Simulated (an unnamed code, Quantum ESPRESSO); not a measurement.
# 1T-SiSTe, 1 layer: biaxial strain by an ASE script, part 2 of 2

How do the band edges of 1T-SiSTe, 1 layer move against the vacuum when the sheet is stretched?

Quantum ESPRESSO 7.5; plane-wave DFT, PBE, GBRV ultrasoft pseudopotentials; geometry by the unnamed code with PAW datasets.

So far: The starting structure; Geometry from the unnamed code.

## 3. The script

Under ESM bc1 levels count from the vacuum, or from the mean of the two vacuum levels where the sheet has a dipole, so band edges at unlike strains can be compared.

Level of this step: plane-wave DFT, PBE, GBRV ultrasoft pseudopotentials (Quantum ESPRESSO 7.5).

Input file run.py:

```python
import json
import numpy as np
from ase import Atoms
from ase.calculators.espresso import Espresso, EspressoProfile

profile = EspressoProfile(command='mpirun -n 2 pw.x -nk 2', pseudo_dir='../pseudo')
pseudopotentials = {'S': 's_pbe_v1.4.uspp.F.UPF', 'Si': 'si_pbe_v1.uspp.F.UPF', 'Te': 'te_pbe_v1.uspp.F.UPF'}
system = {'ecutwfc': 40, 'ecutrho': 200, 'occupations': 'smearing', 'smearing': 'fd', 'degauss': 0.002}


def calculator(name, kpts, **extra):
    data = dict(control=dict(tprnfor=True, verbosity='high', disk_io='none'),
                system=system | extra,
                electrons=dict(conv_thr=1e-09, mixing_beta=0.4, mixing_mode='plain',
                               electron_maxstep=100))
    return Espresso(profile=profile, directory=name, pseudopotentials=pseudopotentials, kpts=kpts, input_data=data)


def centre(atoms):
    z = atoms.positions[:, 2]
    atoms.positions[:, 2] -= (z.max() + z.min()) / 2  # ESM wants the slab about z = 0
    return atoms

sheet = Atoms(
    ['Te', 'Si', 'S'],
    scaled_positions=[
        [0.6666666667, 0.3333333333, 0.4127292722],
        [0.0000000000, 0.0000000000, 0.5150801204],
        [0.3333333333, 0.6666666667, 0.5870976013]],
    cell=[
        [3.525725574354, 0.000000000000, 0.000000000000],
        [-1.762862787177, 3.053367914163, 0.000000000000],
        [0.000000000000, 0.000000000000, 17.304778848600]],
    pbc=True)

rows = []
for strain in [-0.03, -0.015, 0.0, 0.015, 0.03]:
    atoms = sheet.copy()
    atoms.set_cell(sheet.cell.array * [[1 + strain], [1 + strain], [1]], scale_atoms=True)
    atoms = centre(atoms)
    atoms.calc = calculator(f's{strain:+.3f}', (12, 12, 1), assume_isolated='esm', esm_bc='bc1', nbnd=12)
    energy = atoms.get_potential_energy()
    levels = np.array([atoms.calc.get_eigenvalues(kpt=i) for i in range(len(atoms.calc.get_ibz_k_points()))])
    top, bottom = levels[:, 7].max(), levels[:, 8].min()
    direct = (levels[:, 8] - levels[:, 7]).min()
    rows.append([strain, energy, top, bottom, direct])
    print(f'strain {strain:+.3f}: E = {energy:.5f} eV, valence top {top:.3f}, conduction bottom {bottom:.3f}, '
          f'gap {bottom - top:.3f}, least direct gap {direct:.3f} eV')

x, energy, top, bottom, direct = np.array(rows).T
area = np.linalg.norm(np.cross(*sheet.cell[:2]))
stiffness = np.polyfit(x, energy, 2)[0] / area * 16.0218  # C11 + C12, heights clamped
print(f'valence and conduction edges move by {np.polyfit(x, top, 1)[0]:.2f} and {np.polyfit(x, bottom, 1)[0]:.2f} eV per unit biaxial strain')
print(f'C11 + C12 with clamped heights: {stiffness:.1f} N/m')
json.dump(dict(rows=rows, stiffness=stiffness), open('result.json', 'w'))
```

Launch:

```
$ OMP_NUM_THREADS=1 python run.py
```

The log of the run:

```text
strain -0.030: E = -819.22729 eV, valence top -3.741, conduction bottom -5.207, gap -1.466, least direct gap 0.110 eV
strain -0.015: E = -819.29152 eV, valence top -4.003, conduction bottom -5.315, gap -1.312, least direct gap 0.134 eV
strain +0.000: E = -819.31242 eV, valence top -4.243, conduction bottom -5.415, gap -1.172, least direct gap 0.154 eV
strain +0.015: E = -819.29564 eV, valence top -4.457, conduction bottom -5.504, gap -1.047, least direct gap 0.166 eV
strain +0.030: E = -819.24637 eV, valence top -4.649, conduction bottom -5.584, gap -0.935, least direct gap 0.173 eV
valence and conduction edges move by -15.13 and -6.28 eV per unit biaxial strain
C11 + C12 with clamped heights: 125.0 N/m
```

The input that ASE wrote for the first run, and its log:

```
&CONTROL
   verbosity        = 'high'
   tprnfor          = .true.
   disk_io          = 'none'
   pseudo_dir       = '../pseudo'
/
&SYSTEM
   nbnd             = 12
   ecutwfc          = 40
   ecutrho          = 200
   occupations      = 'smearing'
   degauss          = 0.002
   smearing         = 'fd'
   assume_isolated  = 'esm'
   esm_bc           = 'bc1'
   ntyp             = 3
   nat              = 3
   ibrav            = 0
/
&ELECTRONS
   electron_maxstep = 100
   conv_thr         = 1e-09
   mixing_mode      = 'plain'
   mixing_beta      = 0.4
/
&IONS
/
&CELL
/
&FCP
/
&RISM
/
ATOMIC_SPECIES
Te 127.6 te_pbe_v1.uspp.F.UPF
Si 28.085 si_pbe_v1.uspp.F.UPF
S 32.06 s_pbe_v1.4.uspp.F.UPF

K_POINTS automatic
12 12 1  0 0 0

CELL_PARAMETERS angstrom
3.41995380712338 0.00000000000000 0.00000000000000
-1.70997690356169 2.96176687673811 0.00000000000000
0.00000000000000 0.00000000000000 17.30477884860000

ATOMIC_POSITIONS angstrom
Te 1.7099769037 0.9872556255 -1.5087026866  
Si 0.0000000000 0.0000000000 0.2624561064  
S -0.0000000002 1.9745112513 1.5087026866
```

```text
Program PWSCF v.7.5 starts
[citation notice left out]

     Parallel version (MPI & OpenMP), running on       2 processor cores
     Number of MPI processes:                 2
     Threads/MPI process:                     1

     MPI processes distributed on     1 nodes
[... 1 line left out ...]

Warning: card &CELL ignored
Warning: card &FCP ignored
Warning: card &RISM ignored

     Current dimensions of program PWSCF are:
     Max number of different atomic species (ntypx) = 10
     Max number of k-points (npk) =  40000
     Max angular momentum in pseudopotentials (lmaxx) =  4
     Message from routine setup:
     using ibrav=0 with symmetry is DISCOURAGED, use correct ibrav instead

     K-points division:     npool     =       2
     Subspace diagonalization in iterative solution of the eigenvalue problem:
     a serial algorithm will be used

     G-vector sticks info
     --------------------
     sticks:   dense  smooth     PW     G-vecs:    dense   smooth      PW
     Sum         583     451    139                56601    40289    6739

     Using Slab Decomposition

     bravais-lattice index     =            0
     lattice parameter (alat)  =       6.4628  a.u.
     unit-cell volume          =    1182.8611 (a.u.)^3
     number of atoms/cell      =            3
     number of atomic types    =            3
     number of electrons       =        16.00
     number of Kohn-Sham states=           12
     kinetic-energy cutoff     =      40.0000  Ry
     charge density cutoff     =     200.0000  Ry
     scf convergence threshold =      1.0E-09
     mixing beta               =       0.4000
     number of iterations used =            8  plain     mixing
     Exchange-correlation=  SLA  PW   PBX  PBC
                           (   1   4   3   4   0   0   0)

     Effective Screening Medium Method
     =================================
     Boundary Conditions: Vacuum-Slab-Vacuum
     total charge in unit cell        =   0.0000
     grid points for fit at edges     =        4

[... 10 lines left out ...]
     PseudoPot. # 1 for Te read from file:
     ../pseudo/te_pbe_v1.uspp.F.UPF
     Pseudo is Ultrasoft + core correction, Zval =  6.0
     Generated by new atomic code, or converted to UPF format
     Using radial grid of  891 points,  5 beta functions with:
                l(1) =   0
                l(2) =   0
                l(3) =   1
                l(4) =   1
                l(5) =   2
     Q(r) pseudized with  6 coefficients,  rinner =    1.800   1.800   1.800
                                                       1.800   1.800

     PseudoPot. # 2 for Si read from file:
     ../pseudo/si_pbe_v1.uspp.F.UPF
     Pseudo is Ultrasoft + core correction, Zval =  4.0
     Generated by new atomic code, or converted to UPF format
     Using radial grid of  899 points,  6 beta functions with:
                l(1) =   0
                l(2) =   0
                l(3) =   1
[... 465 lines left out ...]

     negative rho (up, down):  2.916E-04 0.000E+00

[... 1 line left out ...]

     End of self-consistent calculation

          k = 0.0000 0.0000 0.0000 (  5141 PWs)   bands (ev):

   -20.3852 -17.8673 -11.6902  -7.4817  -7.0198  -7.0198  -3.7415  -3.7414
    -3.1916  -1.3512  -0.8221  -0.8220

     occupation numbers
     1.0000   1.0000   1.0000   1.0000   1.0000   1.0000   0.0000   0.0000
     0.0000   0.0000   0.0000   0.0000

[... 108 lines left out ...]

     the Fermi energy is    -4.4821 ev

!    total energy              =     -60.21210027 Ry
     estimated scf accuracy    <          4.5E-11 Ry
     smearing contrib. (-TS)   =      -0.00015841 Ry
     internal energy E=F+TS    =     -60.21194186 Ry

     The total energy is F=E-TS. E is the sum of the following terms:
     one-electron contribution =     288.40596238 Ry
     hartree contribution      =    -143.13693213 Ry
     xc contribution           =     -27.32276244 Ry
     ewald contribution        =    -178.15820967 Ry

     convergence has been achieved in  18 iterations

     negative rho (up, down):  2.916E-04 0.000E+00

     Forces acting on atoms (cartesian axes, Ry/au):

     atom    1 type  1   force =     0.00000000    0.00000000   -0.01437385
     atom    2 type  2   force =     0.00000000    0.00000000    0.00509604
     atom    3 type  3   force =     0.00000000    0.00000000    0.00928124
     The non-local contrib.  to forces
     atom    1 type  1   force =     0.00000000    0.00000000    0.00054242
     atom    2 type  2   force =     0.00000000    0.00000000    0.11660110
     atom    3 type  3   force =     0.00000000    0.00000000   -0.25888491
     The ionic contribution  to forces
     atom    1 type  1   force =    -0.00000000    0.00000000  -20.25863384
     atom    2 type  2   force =    -0.00000000    0.00000000    0.89336033
     atom    3 type  3   force =     0.00000000   -0.00000000   19.36527351
     The local contribution  to forces
     atom    1 type  1   force =    -0.00000000    0.00000000   20.25668724
     atom    2 type  2   force =     0.00000000    0.00000000   -0.99653538
     atom    3 type  3   force =     0.00000000   -0.00000000  -19.11082140
     The core correction contribution to forces
     atom    1 type  1   force =     0.00000000   -0.00000000   -0.01296443
     atom    2 type  2   force =    -0.00000000    0.00000000   -0.00833599
     atom    3 type  3   force =    -0.00000000    0.00000000    0.01370001
     The Hubbard contrib.    to forces
     atom    1 type  1   force =     0.00000000    0.00000000    0.00000000
     atom    2 type  2   force =     0.00000000    0.00000000    0.00000000
     atom    3 type  3   force =     0.00000000    0.00000000    0.00000000
     The SCF correction term to forces
     atom    1 type  1   force =    -0.00000000   -0.00000000   -0.00000524
     atom    2 type  2   force =     0.00000000   -0.00000000    0.00000597
     atom    3 type  3   force =     0.00000000    0.00000000    0.00001404

     Total force =     0.017853     Total SCF correction =     0.000016
     Message from routine punch:
     Nothing written, as per user request (disk_io='none')

[... 1 line left out ...]

[... 1 line left out ...]

[... 1 line left out ...]

[... 3 lines left out ...]

[... 1 line left out ...]

[... 2 lines left out ...]

[... 1 line left out ...]

[... 1 line left out ...]

=------------------------------------------------------------------------------=
   JOB DONE.
=------------------------------------------------------------------------------=
```

This step gave:

| Property | Result |
| --- | --- |
| biaxial stiffness | 125.0 N/m |

The band edge from the vacuum level by biaxial strain:

| biaxial strain (%) | valence top (eV) | conduction bottom (eV) |
| --- | --- | --- |
| -3.00 | -3.74 | -5.21 |
| -1.50 | -4.00 | -5.32 |
| 0.00 | -4.24 | -5.41 |
| 1.50 | -4.46 | -5.50 |
| 3.00 | -4.65 | -5.58 |

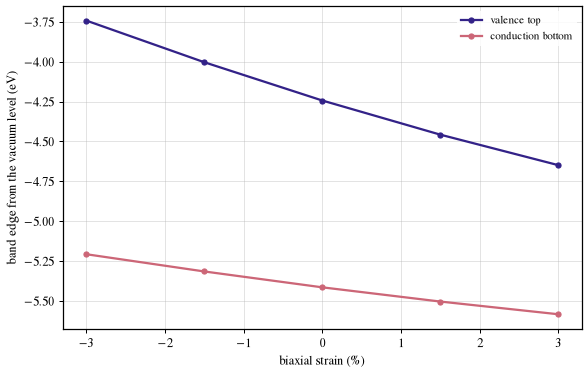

Band edge from the vacuum level against biaxial strain.

Table of gap by biaxial strain:

| biaxial strain (%) | on the mesh (eV) | least direct (eV) |
| --- | --- | --- |
| -3.00 | -1.47 | 0.110 |
| -1.50 | -1.31 | 0.134 |
| 0.00 | -1.17 | 0.154 |
| 1.50 | -1.05 | 0.166 |
| 3.00 | -0.935 | 0.172 |

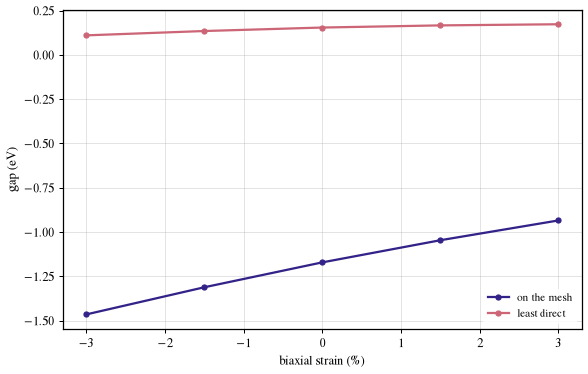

Gap against biaxial strain.

Table of energy over the lowest by biaxial strain:

| biaxial strain (%) | energy over the lowest (meV) |
| --- | --- |
| -3.00 | 85.1 |
| -1.50 | 20.9 |
| 0.00 | 0 |
| 1.50 | 16.8 |
| 3.00 | 66.0 |

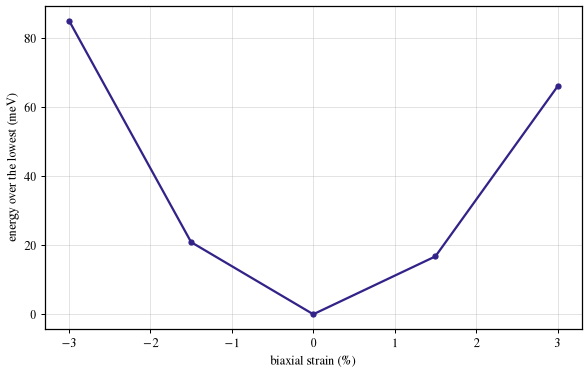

Energy over the lowest, plotted against biaxial strain.

## 4. The script: LDA, GBRV ultrasoft

Level of this step: plane-wave DFT, LDA, GBRV ultrasoft pseudopotentials (Quantum ESPRESSO 7.5).

run.py is the input of step 3 with these lines changed:

```diff
@@ -6,3 +6,3 @@
 profile = EspressoProfile(command='mpirun -n 2 pw.x -nk 2', pseudo_dir='../pseudo')
-pseudopotentials = {'S': 's_pbe_v1.4.uspp.F.UPF', 'Si': 'si_pbe_v1.uspp.F.UPF', 'Te': 'te_pbe_v1.uspp.F.UPF'}
+pseudopotentials = {'S': 's_lda_v1.4.uspp.F.UPF', 'Si': 'si_lda_v1.uspp.F.UPF', 'Te': 'te_lda_v1.uspp.F.UPF'}
 system = {'ecutwfc': 40, 'ecutrho': 200, 'occupations': 'smearing', 'smearing': 'fd', 'degauss': 0.002}
```

Launch:

```
$ OMP_NUM_THREADS=1 python run.py
```

The log of the run:

```text
strain -0.030: E = -820.29172 eV, valence top -4.026, conduction bottom -5.513, gap -1.487, least direct gap 0.068 eV
strain -0.015: E = -820.30198 eV, valence top -4.280, conduction bottom -5.620, gap -1.340, least direct gap 0.087 eV
strain +0.000: E = -820.27097 eV, valence top -4.517, conduction bottom -5.720, gap -1.203, least direct gap 0.106 eV
strain +0.015: E = -820.20399 eV, valence top -4.732, conduction bottom -5.811, gap -1.079, least direct gap 0.118 eV
strain +0.030: E = -820.10621 eV, valence top -4.923, conduction bottom -5.892, gap -0.969, least direct gap 0.120 eV
valence and conduction edges move by -14.98 and -6.32 eV per unit biaxial strain
C11 + C12 with clamped heights: 119.1 N/m
```

This step gave:

- biaxial stiffness: 119.1 N/m

Band edge from the vacuum level against biaxial strain:

| biaxial strain (%) | valence top (eV) | conduction bottom (eV) |
| --- | --- | --- |
| -3.00 | -4.03 | -5.51 |
| -1.50 | -4.28 | -5.62 |
| 0.00 | -4.52 | -5.72 |
| 1.50 | -4.73 | -5.81 |
| 3.00 | -4.92 | -5.89 |

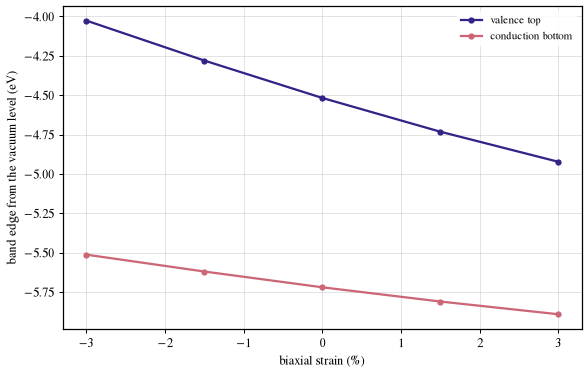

Band edge from the vacuum level against biaxial strain.

The gap by biaxial strain:

| biaxial strain (%) | on the mesh (eV) | least direct (eV) |
| --- | --- | --- |
| -3.00 | -1.49 | 0.0678 |
| -1.50 | -1.34 | 0.0874 |
| 0.00 | -1.20 | 0.105 |
| 1.50 | -1.08 | 0.118 |
| 3.00 | -0.969 | 0.120 |

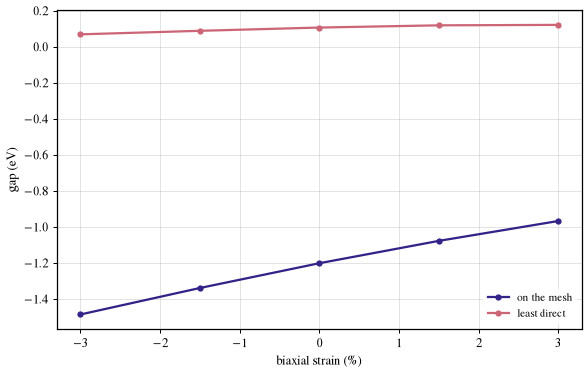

Gap, plotted against biaxial strain.

Energy over the lowest against biaxial strain:

| biaxial strain (%) | energy over the lowest (meV) |
| --- | --- |
| -3.00 | 10.3 |
| -1.50 | 0 |
| 0.00 | 31.0 |
| 1.50 | 98.0 |
| 3.00 | 196 |

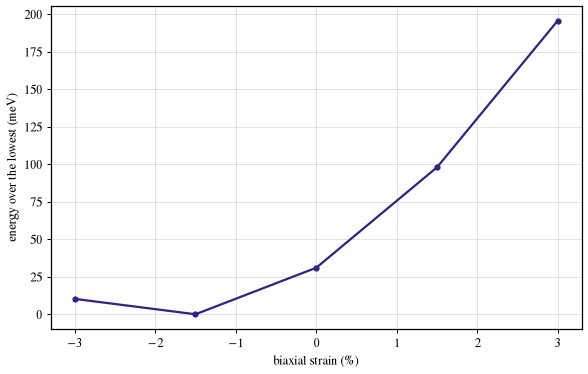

Energy over the lowest against biaxial strain.

## 5. By hand

Under equal strain ε in the plane, E = A (C11 + C12) ε². From the points at ±1.5 %: d²E/dε² = (20.90 + 16.78 − 2 × 0.00) meV / 0.015² = 167 eV, and 167/(2 × 10.765 Å²) × 16.02 = 125 N/m.

## 6. Results

```json
{
  "C11 + C12, heights clamped, PBE, GBRV ultrasoft": "125 N/m",
  "C11 + C12, heights clamped, LDA, GBRV ultrasoft": "119 N/m"
}
```

**Reading.** The sheet's biaxial stiffness comes to 125 N/m (PBE, GBRV ultrasoft). The bands overlap at every strain: the sheet is a metal, and edges by band count are no gaps. Heights are clamped under strain, which makes a sheet with several atomic planes too stiff. Zero strain is the PBE cell; under LDA the energy is lowest near -2.0 %, so its stiffness is taken away from its own minimum. Semilocal gaps are too small. The sheet carries a dipole, so the two faces have unlike vacuum levels and the zero lies between them. Spin-orbit coupling is left out; depending on the atoms that carry the levels of interest, it can split and shift them by tens to hundreds of meV.

[Logs are printed without paths, hosts, clocks, repeated set-up lines and the standing remarks that a program may print on its own settings, such as how far it seeks lower states.]

[Hosts, paths, dates, database ids (printed as entryN), source tags and the programs' standing remarks are cut or masked in the printed files.]

[Maps of the electrostatic potential energy from the unnamed code leave out the sawtooth potential of an applied field or a dipole correction, so their vacuum need not be flat; planar profiles and work functions include it.]
